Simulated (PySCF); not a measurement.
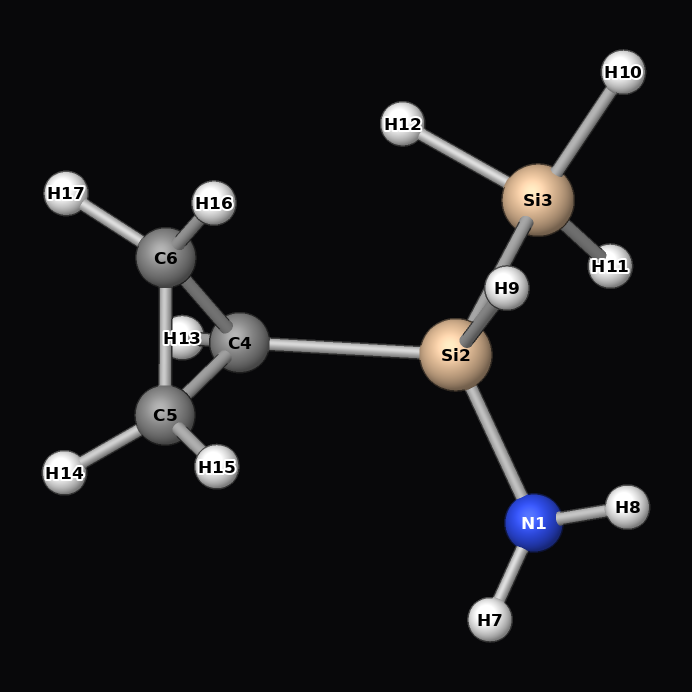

The questions are on isotropic NMR shieldings of the H atoms. Geometry: a frame of a GFN2-xTB molecular-dynamics simulation, not a minimum. Level of theory: GIAO PBE0/pcSseg-1 NMR shielding, non-relativistic, gas phase (PySCF 2.14.0).

List the isotropic NMR shieldings of the H atoms.

```csv
atom,σ (ppm)
H7,31.53
H8,33.21
H9,25.40
H10,27.54
H11,29.06
H12,28.39
H13,33.68
H14,30.35
H15,31.88
H16,30.95
H17,29.84
```

The PBE0/pcSseg-1 NMR shielding run behind this (17 atoms in its input) took 21 s of wall time on one thread (processor not recorded).
